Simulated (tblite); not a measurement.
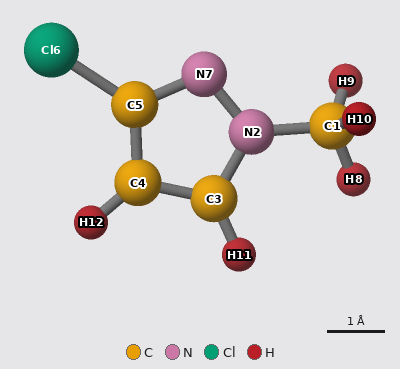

Starting structure of C$_{4}$H$_{5}$ClN$_{2}$. Style: ball-and-stick. Shown face on.

Computed with GFN2-xTB geometry optimisation, gas phase (tblite).

```xyz
12

C    -1.8953    0.0882    0.1968
N    -0.4664    0.1572    0.0489
C     0.3115   -0.9287   -0.1887
C     1.6141   -0.4883   -0.2677
C     1.5351    0.8694   -0.0256
Cl    2.8990    1.9931    0.0020
N     0.2640    1.2544    0.1552
H    -2.1487   -0.9633    0.4358
H    -2.1634    0.6859    1.0919
H    -2.4281    0.3698   -0.7076
H    -0.0291   -1.9513   -0.3232
H     2.5087   -1.0872   -0.4439
```

> What does the optimiser find from here?

The atom that moves furthest after the best rigid fit is Cl6 (0.15 Å). Largest moves by element: Cl 0.15 Å, H 0.11 Å, N 0.10 Å, C 0.07 Å. Near-neighbour distances that change, for instance: C5–Cl6 1.767 → 1.700 Å, C4–C5 1.381 → 1.403 Å, C1–H8 1.108 → 1.088 Å, C5–N7 1.340 → 1.321 Å. Bond angles that change, for instance: H9–C1–H10 114.4° → 108.5°, C1–N2–N7 125.5° → 120.1°, N2–C3–H11 126.5° → 121.8°. Over 38 geometry steps the energy falls by 0.180 eV.

The structure at the end:

```xyz
12

C    -1.8686    0.0832    0.2230
N    -0.4417    0.0684    0.0803
C     0.3524   -0.9813   -0.2003
C     1.6429   -0.5096   -0.2808
C     1.5107    0.8648   -0.0312
Cl    2.7548    2.0220    0.0130
N     0.2505    1.1984    0.1839
H    -2.2222   -0.9201    0.4530
H    -2.1357    0.7643    1.0299
H    -2.3431    0.4327   -0.6972
H    -0.0398   -1.9713   -0.3173
H     2.5411   -1.0523   -0.4826
```

The end point in the same view:

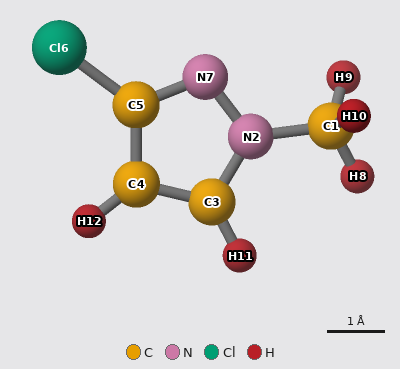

Cost: the GFN2-xTB geometry optimisation behind this (12 atoms in its input) needed 0.15 s of wall time on one thread of Arm Neoverse V2, with a peak memory of 0.18 GiB. The host was shared with other jobs, which can slow a run.
